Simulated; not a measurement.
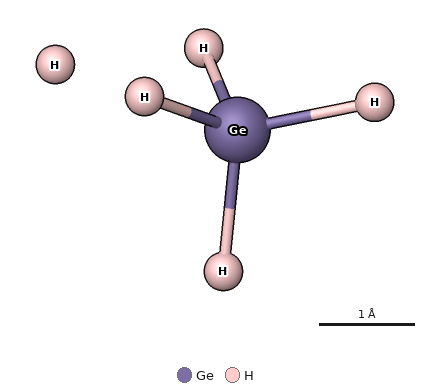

*The structure as given in the input (ball-and-stick view, seen at a tilt). Sticks mark near contacts.*

Molecular dynamics of GeH₅ (part 1 of 3)

System: GeH₅, multiplicity 2.
Method: UKS PBE0-D4/def2-SVP.

It belongs to a series of runs on one base structure; here: dynamics from the highest image of the converged band.

Input
```yaml
crystal:
  periodic: [false, false, false]
  atoms:
    - { symbol: Ge, position_ang: [0.000149, 0.0, -0.02154] }
    - { symbol: H, position_ang: [-0.000152, 0.0, 1.550173] }
    - { symbol: H, position_ang: [1.452967, 0.0, -0.524567] }
    - { symbol: H, position_ang: [-0.725913, 1.257977, -0.525538] }
    - { symbol: H, position_ang: [-0.725913, -1.257977, -0.525538] }
    - { symbol: H, position_ang: [0.000462, 0.0, 3.058413] }
magnetization:
  spin_polarized: true
  initial_magnetization: 1
basis:
  gaussian: { orbitals: def2-SVP }
hamiltonian:
  xc: pbe0
  dispersion: d4
md:
  timestep: 0.5
  n_steps: 200
  ensemble: nve
  temperature: 300.0
  initial_velocities: maxwell_boltzmann
  seed: 5405
```

Launched with:
```bash
dft run input.yaml --threads 1 --pin off --max-ram 2048MiB --backend cpu --events-out ev --progress --plain --runs-dir out
```

Output
```
Engine: dft, aarch64-unknown-linux-gnu
Functional definition: PBE0
  parameter a = 0.25
  parameter kappa = 0.804
  parameter beta = 0.06672455060314922
  exchange = (1 - a)*pbe_x(kappa = kappa, mu = beta*pi^2/3) + a*exact_x
  correlation = pbe_c(beta = beta)
622 factors; integrals over basis functions are off by at most 3.5e-4 eV
mean field evaluation 1: about -56581.7213 eV, gradient 9.5e0 eV
mean field evaluation 2: about -56581.9773 eV, gradient 7.9e0 eV
mean field evaluation 4: about -56582.0930 eV, gradient 3.4e-1 eV
mean field evaluation 8: about -56582.0974 eV, gradient 3.0e-3 eV
mean field -56582.09738256 eV, -2079.3537260859 hartree, gradient 7.2e-5 eV, S^2 0.753395; 0 other end points of the search recorded, 0 dependent functions left out
the calculation of the forces begins
reference -56582.09741003 eV, -2079.3537270955 hartree; 19, 18 occupied and 38, 39 virtual orbitals, 622 factors
md step     0: t =     0.00 fs  T =   300.0 K  F+E_penalty+E_count = -56582.14742331 eV  E_kin = 0.155112 eV  conserved = -56581.99231131 eV  (25 SCF iters)
these checks for a lower state are left out or cut short: starts, cluster_reference, orbital_swaps, neighbouring_geometries, increment
622 factors; integrals over basis functions are off by at most 3.4e-4 eV
mean field evaluation 16: about -56582.0895 eV, gradient 5.6e-1 eV
mean field -56582.09315921 eV, -2079.3535708809 hartree, gradient 2.6e-5 eV, S^2 0.753255; 0 other end points of the search recorded, 0 dependent functions left out
the calculation of the forces begins
reference -56582.09318670 eV, -2079.3535718909 hartree; 19, 18 occupied and 38, 39 virtual orbitals, 622 factors
md step     1: t =     0.50 fs  T =   292.0 K  F+E_penalty+E_count = -56582.14321802 eV  E_kin = 0.150971 eV  conserved = -56581.99224747 eV  (24 SCF iters)
[... from here on the SCF iterations and repeated set-up lines of each step are left out, up to the last step ...]
md step     2: t =     1.00 fs  T =   269.4 K  F+E_penalty+E_count = -56582.13141680 eV  E_kin = 0.139294 eV  conserved = -56581.99212263 eV  (25 SCF iters)
md step     3: t =     1.50 fs  T =   235.9 K  F+E_penalty+E_count = -56582.11391025 eV  E_kin = 0.121951 eV  conserved = -56581.99195959 eV  (25 SCF iters)
md step     4: t =     2.00 fs  T =   196.2 K  F+E_penalty+E_count = -56582.09322244 eV  E_kin = 0.101440 eV  conserved = -56581.99178224 eV  (25 SCF iters)
md step     5: t =     2.50 fs  T =   155.7 K  F+E_penalty+E_count = -56582.07212752 eV  E_kin = 0.080513 eV  conserved = -56581.99161489 eV  (24 SCF iters)
md step     6: t =     3.00 fs  T =   119.5 K  F+E_penalty+E_count = -56582.05327087 eV  E_kin = 0.061794 eV  conserved = -56581.99147638 eV  (23 SCF iters)
md step     7: t =     3.50 fs  T =    91.8 K  F+E_penalty+E_count = -56582.03884219 eV  E_kin = 0.047459 eV  conserved = -56581.99138337 eV  (22 SCF iters)
md step     8: t =     4.00 fs  T =    75.4 K  F+E_penalty+E_count = -56582.03031619 eV  E_kin = 0.038971 eV  conserved = -56581.99134539 eV  (22 SCF iters)
md step     9: t =     4.50 fs  T =    71.4 K  F+E_penalty+E_count = -56582.02830142 eV  E_kin = 0.036938 eV  conserved = -56581.99136379 eV  (20 SCF iters)
md step    10: t =     5.00 fs  T =    79.4 K  F+E_penalty+E_count = -56582.03250995 eV  E_kin = 0.041077 eV  conserved = -56581.99143312 eV  (23 SCF iters)
md step    11: t =     5.50 fs  T =    97.3 K  F+E_penalty+E_count = -56582.04184005 eV  E_kin = 0.050297 eV  conserved = -56581.99154297 eV  (24 SCF iters)
md step    12: t =     6.00 fs  T =   121.6 K  F+E_penalty+E_count = -56582.05454731 eV  E_kin = 0.062868 eV  conserved = -56581.99167911 eV  (25 SCF iters)
md step    13: t =     6.50 fs  T =   148.2 K  F+E_penalty+E_count = -56582.06847278 eV  E_kin = 0.076648 eV  conserved = -56581.99182502 eV  (26 SCF iters)
md step    14: t =     7.00 fs  T =   172.8 K  F+E_penalty+E_count = -56582.08130151 eV  E_kin = 0.089335 eV  conserved = -56581.99196666 eV  (26 SCF iters)
md step    15: t =     7.50 fs  T =   191.0 K  F+E_penalty+E_count = -56582.09082178 eV  E_kin = 0.098735 eV  conserved = -56581.99208645 eV  (24 SCF iters)
md step    16: t =     8.00 fs  T =   199.3 K  F+E_penalty+E_count = -56582.09520093 eV  E_kin = 0.103034 eV  conserved = -56581.99216724 eV  (24 SCF iters)
md step    17: t =     8.50 fs  T =   195.5 K  F+E_penalty+E_count = -56582.09326228 eV  E_kin = 0.101071 eV  conserved = -56581.99219160 eV  (25 SCF iters)
md step    18: t =     9.00 fs  T =   179.1 K  F+E_penalty+E_count = -56582.08475338 eV  E_kin = 0.092608 eV  conserved = -56581.99214562 eV  (25 SCF iters)
md step    19: t =     9.50 fs  T =   151.9 K  F+E_penalty+E_count = -56582.07055179 eV  E_kin = 0.078528 eV  conserved = -56581.99202340 eV  (26 SCF iters)
md step    20: t =    10.00 fs  T =   117.8 K  F+E_penalty+E_count = -56582.05272606 eV  E_kin = 0.060891 eV  conserved = -56581.99183540 eV  (24 SCF iters)
md step    21: t =    10.50 fs  T =    82.6 K  F+E_penalty+E_count = -56582.03434550 eV  E_kin = 0.042733 eV  conserved = -56581.99161245 eV  (25 SCF iters)
md step    22: t =    11.00 fs  T =    53.3 K  F+E_penalty+E_count = -56582.01898152 eV  E_kin = 0.027577 eV  conserved = -56581.99140436 eV  (24 SCF iters)
md step    23: t =    11.50 fs  T =    36.1 K  F+E_penalty+E_count = -56582.00994077 eV  E_kin = 0.018677 eV  conserved = -56581.99126334 eV  (23 SCF iters)
md step    24: t =    12.00 fs  T =    35.2 K  F+E_penalty+E_count = -56582.00943583 eV  E_kin = 0.018204 eV  conserved = -56581.99123182 eV  (23 SCF iters)
md step    25: t =    12.50 fs  T =    51.5 K  F+E_penalty+E_count = -56582.01795426 eV  E_kin = 0.026633 eV  conserved = -56581.99132102 eV  (23 SCF iters)
md step    26: t =    13.00 fs  T =    82.4 K  F+E_penalty+E_count = -56582.03409159 eV  E_kin = 0.042585 eV  conserved = -56581.99150690 eV  (24 SCF iters)
md step    27: t =    13.50 fs  T =   122.2 K  F+E_penalty+E_count = -56582.05491773 eV  E_kin = 0.063178 eV  conserved = -56581.99173939 eV  (24 SCF iters)
md step    28: t =    14.00 fs  T =   164.0 K  F+E_penalty+E_count = -56582.07673811 eV  E_kin = 0.084776 eV  conserved = -56581.99196244 eV  (25 SCF iters)
md step    29: t =    14.50 fs  T =   200.8 K  F+E_penalty+E_count = -56582.09596677 eV  E_kin = 0.103837 eV  conserved = -56581.99213011 eV  (25 SCF iters)
md step    30: t =    15.00 fs  T =   227.5 K  F+E_penalty+E_count = -56582.10984610 eV  E_kin = 0.117629 eV  conserved = -56581.99221750 eV  (24 SCF iters)
md step    31: t =    15.50 fs  T =   241.1 K  F+E_penalty+E_count = -56582.11685473 eV  E_kin = 0.124634 eV  conserved = -56581.99222105 eV  (24 SCF iters)
md step    32: t =    16.00 fs  T =   241.1 K  F+E_penalty+E_count = -56582.11678939 eV  E_kin = 0.124636 eV  conserved = -56581.99215311 eV  (24 SCF iters)
md step    33: t =    16.50 fs  T =   229.3 K  F+E_penalty+E_count = -56582.11059549 eV  E_kin = 0.118561 eV  conserved = -56581.99203464 eV  (24 SCF iters)
md step    34: t =    17.00 fs  T =   209.2 K  F+E_penalty+E_count = -56582.10005014 eV  E_kin = 0.108161 eV  conserved = -56581.99188948 eV  (25 SCF iters)
md step    35: t =    17.50 fs  T =   185.0 K  F+E_penalty+E_count = -56582.08738567 eV  E_kin = 0.095644 eV  conserved = -56581.99174118 eV  (25 SCF iters)
md step    36: t =    18.00 fs  T =   161.1 K  F+E_penalty+E_count = -56582.07491390 eV  E_kin = 0.083303 eV  conserved = -56581.99161125 eV  (24 SCF iters)
md step    37: t =    18.50 fs  T =   141.5 K  F+E_penalty+E_count = -56582.06468840 eV  E_kin = 0.073175 eV  conserved = -56581.99151334 eV  (24 SCF iters)
md step    38: t =    19.00 fs  T =   129.2 K  F+E_penalty+E_count = -56582.05825140 eV  E_kin = 0.066792 eV  conserved = -56581.99145974 eV  (25 SCF iters)
md step    39: t =    19.50 fs  T =   125.7 K  F+E_penalty+E_count = -56582.05646116 eV  E_kin = 0.065008 eV  conserved = -56581.99145305 eV  (23 SCF iters)
md step    40: t =    20.00 fs  T =   131.4 K  F+E_penalty+E_count = -56582.05943756 eV  E_kin = 0.067948 eV  conserved = -56581.99148973 eV  (25 SCF iters)
md step    41: t =    20.50 fs  T =   145.1 K  F+E_penalty+E_count = -56582.06660624 eV  E_kin = 0.075044 eV  conserved = -56581.99156187 eV  (25 SCF iters)
md step    42: t =    21.00 fs  T =   164.7 K  F+E_penalty+E_count = -56582.07682081 eV  E_kin = 0.085161 eV  conserved = -56581.99165941 eV  (24 SCF iters)
md step    43: t =    21.50 fs  T =   187.1 K  F+E_penalty+E_count = -56582.08852979 eV  E_kin = 0.096759 eV  conserved = -56581.99177087 eV  (24 SCF iters)
md step    44: t =    22.00 fs  T =   209.0 K  F+E_penalty+E_count = -56582.09996046 eV  E_kin = 0.108076 eV  conserved = -56581.99188462 eV  (24 SCF iters)
md step    45: t =    22.50 fs  T =   226.9 K  F+E_penalty+E_count = -56582.10930545 eV  E_kin = 0.117314 eV  conserved = -56581.99199151 eV  (24 SCF iters)
md step    46: t =    23.00 fs  T =   237.6 K  F+E_penalty+E_count = -56582.11490175 eV  E_kin = 0.122823 eV  conserved = -56581.99207869 eV  (25 SCF iters)
md step    47: t =    23.50 fs  T =   238.5 K  F+E_penalty+E_count = -56582.11543166 eV  E_kin = 0.123299 eV  conserved = -56581.99213264 eV  (26 SCF iters)
md step    48: t =    24.00 fs  T =   228.2 K  F+E_penalty+E_count = -56582.11014135 eV  E_kin = 0.118002 eV  conserved = -56581.99213889 eV  (25 SCF iters)
md step    49: t =    24.50 fs  T =   206.9 K  F+E_penalty+E_count = -56582.09906840 eV  E_kin = 0.106985 eV  conserved = -56581.99208373 eV  (25 SCF iters)
md step    50: t =    25.00 fs  T =   176.5 K  F+E_penalty+E_count = -56582.08323199 eV  E_kin = 0.091270 eV  conserved = -56581.99196194 eV  (25 SCF iters)
md step    51: t =    25.50 fs  T =   141.0 K  F+E_penalty+E_count = -56582.06469157 eV  E_kin = 0.072909 eV  conserved = -56581.99178244 eV  (25 SCF iters)
md step    52: t =    26.00 fs  T =   106.0 K  F+E_penalty+E_count = -56582.04637888 eV  E_kin = 0.054805 eV  conserved = -56581.99157354 eV  (24 SCF iters)
md step    53: t =    26.50 fs  T =    77.9 K  F+E_penalty+E_count = -56582.03164049 eV  E_kin = 0.040261 eV  conserved = -56581.99137993 eV  (23 SCF iters)
md step    54: t =    27.00 fs  T =    62.4 K  F+E_penalty+E_count = -56582.02353846 eV  E_kin = 0.032288 eV  conserved = -56581.99125077 eV  (24 SCF iters)
md step    55: t =    27.50 fs  T =    63.6 K  F+E_penalty+E_count = -56582.02408989 eV  E_kin = 0.032867 eV  conserved = -56581.99122323 eV  (23 SCF iters)
md step    56: t =    28.00 fs  T =    82.0 K  F+E_penalty+E_count = -56582.03370612 eV  E_kin = 0.042400 eV  conserved = -56581.99130589 eV  (24 SCF iters)
md step    57: t =    28.50 fs  T =   115.3 K  F+E_penalty+E_count = -56582.05106413 eV  E_kin = 0.059590 eV  conserved = -56581.99147440 eV  (23 SCF iters)
md step    58: t =    29.00 fs  T =   158.2 K  F+E_penalty+E_count = -56582.07347703 eV  E_kin = 0.081796 eV  conserved = -56581.99168126 eV  (24 SCF iters)
md step    59: t =    29.50 fs  T =   204.5 K  F+E_penalty+E_count = -56582.09762830 eV  E_kin = 0.105758 eV  conserved = -56581.99187027 eV  (25 SCF iters)
md step    60: t =    30.00 fs  T =   248.4 K  F+E_penalty+E_count = -56582.12042265 eV  E_kin = 0.128426 eV  conserved = -56581.99199697 eV  (25 SCF iters)
md step    61: t =    30.50 fs  T =   285.6 K  F+E_penalty+E_count = -56582.13969244 eV  E_kin = 0.147657 eV  conserved = -56581.99203587 eV  (24 SCF iters)
md step    62: t =    31.00 fs  T =   314.6 K  F+E_penalty+E_count = -56582.15462420 eV  E_kin = 0.162644 eV  conserved = -56581.99197985 eV  (25 SCF iters)
md step    63: t =    31.50 fs  T =   336.6 K  F+E_penalty+E_count = -56582.16589049 eV  E_kin = 0.174053 eV  conserved = -56581.99183766 eV  (25 SCF iters)
md step    64: t =    32.00 fs  T =   355.7 K  F+E_penalty+E_count = -56582.17554277 eV  E_kin = 0.183915 eV  conserved = -56581.99162738 eV  (25 SCF iters)
md step    65: t =    32.50 fs  T =   377.9 K  F+E_penalty+E_count = -56582.18674402 eV  E_kin = 0.195366 eV  conserved = -56581.99137757 eV  (25 SCF iters)
md step    66: t =    33.00 fs  T =   410.4 K  F+E_penalty+E_count = -56582.20335136 eV  E_kin = 0.212216 eV  conserved = -56581.99113500 eV  (25 SCF iters)
md step    67: t =    33.50 fs  T =   460.8 K  F+E_penalty+E_count = -56582.22924400 eV  E_kin = 0.238260 eV  conserved = -56581.99098439 eV  (25 SCF iters)
md step    68: t =    34.00 fs  T =   533.8 K  F+E_penalty+E_count = -56582.26709453 eV  E_kin = 0.276001 eV  conserved = -56581.99109373 eV  (24 SCF iters)
md step    69: t =    34.50 fs  T =   627.3 K  F+E_penalty+E_count = -56582.31605382 eV  E_kin = 0.324317 eV  conserved = -56581.99173643 eV  (42 SCF iters, 3 dispersion substeps)
md step    70: t =    35.00 fs  T =   723.6 K  F+E_penalty+E_count = -56582.36743161 eV  E_kin = 0.374108 eV  conserved = -56581.99332370 eV  (41 SCF iters, 3 dispersion substeps)
md step    71: t =    35.50 fs  T =   779.0 K  F+E_penalty+E_count = -56582.39860900 eV  E_kin = 0.402765 eV  conserved = -56581.99584419 eV  (24 SCF iters, 3 dispersion substeps)
md step    72: t =    36.00 fs  T =   749.0 K  F+E_penalty+E_count = -56582.38556451 eV  E_kin = 0.387250 eV  conserved = -56581.99831439 eV  (24 SCF iters, 3 dispersion substeps)
md step    73: t =    36.50 fs  T =   590.0 K  F+E_penalty+E_count = -56582.30239738 eV  E_kin = 0.305039 eV  conserved = -56581.99735806 eV  (24 SCF iters, 3 dispersion substeps)
md step    74: t =    37.00 fs  T =   365.2 K  F+E_penalty+E_count = -56582.17949010 eV  E_kin = 0.188818 eV  conserved = -56581.99067210 eV  (26 SCF iters, 3 dispersion substeps)
md step    75: t =    37.50 fs  T =   265.6 K  F+E_penalty+E_count = -56582.12248765 eV  E_kin = 0.137351 eV  conserved = -56581.98513629 eV  (25 SCF iters, 3 dispersion substeps)
md step    76: t =    38.00 fs  T =   424.4 K  F+E_penalty+E_count = -56582.20901652 eV  E_kin = 0.219414 eV  conserved = -56581.98960281 eV  (24 SCF iters, 3 dispersion substeps)
md step    77: t =    38.50 fs  T =   732.9 K  F+E_penalty+E_count = -56582.37627272 eV  E_kin = 0.378920 eV  conserved = -56581.99735310 eV  (25 SCF iters, 3 dispersion substeps)
md step    78: t =    39.00 fs  T =   979.1 K  F+E_penalty+E_count = -56582.50592743 eV  E_kin = 0.506218 eV  conserved = -56581.99970962 eV  (25 SCF iters, 3 dispersion substeps)
md step    79: t =    39.50 fs  T =  1063.9 K  F+E_penalty+E_count = -56582.54786317 eV  E_kin = 0.550091 eV  conserved = -56581.99777183 eV  (25 SCF iters, 3 dispersion substeps)
md step    80: t =    40.00 fs  T =  1016.5 K  F+E_penalty+E_count = -56582.52072409 eV  E_kin = 0.525577 eV  conserved = -56581.99514715 eV  (25 SCF iters, 3 dispersion substeps)
md step    81: t =    40.50 fs  T =   890.5 K  F+E_penalty+E_count = -56582.45363314 eV  E_kin = 0.460413 eV  conserved = -56581.99322045 eV  (25 SCF iters, 3 dispersion substeps)
md step    82: t =    41.00 fs  T =   735.4 K  F+E_penalty+E_count = -56582.37232397 eV  E_kin = 0.380212 eV  conserved = -56581.99211226 eV  (26 SCF iters, 3 dispersion substeps)
md step    83: t =    41.50 fs  T =   582.6 K  F+E_penalty+E_count = -56582.29268271 eV  E_kin = 0.301204 eV  conserved = -56581.99147898 eV  (25 SCF iters, 3 dispersion substeps)
md step    84: t =    42.00 fs  T =   452.5 K  F+E_penalty+E_count = -56582.22505152 eV  E_kin = 0.233938 eV  conserved = -56581.99111360 eV  (26 SCF iters, 3 dispersion substeps)
md step    85: t =    42.50 fs  T =   357.2 K  F+E_penalty+E_count = -56582.17553534 eV  E_kin = 0.184682 eV  conserved = -56581.99085351 eV  (27 SCF iters, 3 dispersion substeps)
md step    86: t =    43.00 fs  T =   305.1 K  F+E_penalty+E_count = -56582.14835803 eV  E_kin = 0.157724 eV  conserved = -56581.99063419 eV  (23 SCF iters, 3 dispersion substeps)
md step    87: t =    43.50 fs  T =   302.8 K  F+E_penalty+E_count = -56582.14701699 eV  E_kin = 0.156578 eV  conserved = -56581.99043881 eV  (24 SCF iters, 3 dispersion substeps)
md step    88: t =    44.00 fs  T =   356.5 K  F+E_penalty+E_count = -56582.17459005 eV  E_kin = 0.184310 eV  conserved = -56581.99028050 eV  (25 SCF iters, 3 dispersion substeps)
md step    89: t =    44.50 fs  T =   470.6 K  F+E_penalty+E_count = -56582.23355498 eV  E_kin = 0.243324 eV  conserved = -56581.99023129 eV  (26 SCF iters, 3 dispersion substeps)
md step    90: t =    45.00 fs  T =   646.4 K  F+E_penalty+E_count = -56582.32470474 eV  E_kin = 0.334190 eV  conserved = -56581.99051436 eV  (26 SCF iters, 3 dispersion substeps)
md step    91: t =    45.50 fs  T =   874.5 K  F+E_penalty+E_count = -56582.44380791 eV  E_kin = 0.452176 eV  conserved = -56581.99163173 eV  (26 SCF iters, 3 dispersion substeps)
md step    92: t =    46.00 fs  T =  1118.3 K  F+E_penalty+E_count = -56582.57268915 eV  E_kin = 0.578184 eV  conserved = -56581.99450476 eV  (26 SCF iters, 3 dispersion substeps)
md step    93: t =    46.50 fs  T =  1296.0 K  F+E_penalty+E_count = -56582.66895365 eV  E_kin = 0.670070 eV  conserved = -56581.99888378 eV  (25 SCF iters, 3 dispersion substeps)
md step    94: t =    47.00 fs  T =  1319.0 K  F+E_penalty+E_count = -56582.68630128 eV  E_kin = 0.681953 eV  conserved = -56582.00434783 eV  (24 SCF iters, 3 dispersion substeps)
```

The PBE0-D4/def2-SVP dynamics run behind this (6 atoms in its input) took 6 min on one thread of Arm Neoverse V1, with a peak memory of 0.13 GiB. The host was shared, so the time is rough. The program was a development build.
